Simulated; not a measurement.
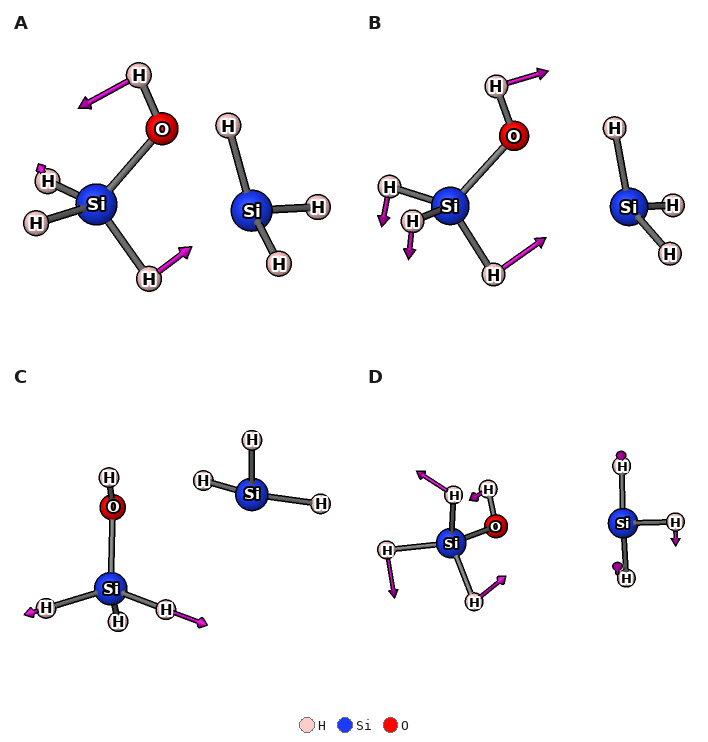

4 normal modes of one molecule or complex, as arrows. State: neutral, doublet. Harmonic vibrations computed with UKS PBE0-D4/def2-TZVP at a stationary point of the same level.

Match the panels to the wavenumbers 86 cm⁻¹, 675 cm⁻¹, 903 cm⁻¹, 2216 cm⁻¹.

Answer. A: 903 cm⁻¹, angle bending
B: 675 cm⁻¹, H–Si–O bending
C: 2216 cm⁻¹, Si–H stretching
D: 86 cm⁻¹

The PBE0-D4/def2-TZVP vibrational analysis behind this (10 atoms in its input) took 90 s of wall time on 4 threads of Arm Neoverse V1. The host was shared with other jobs. The program was a development build.
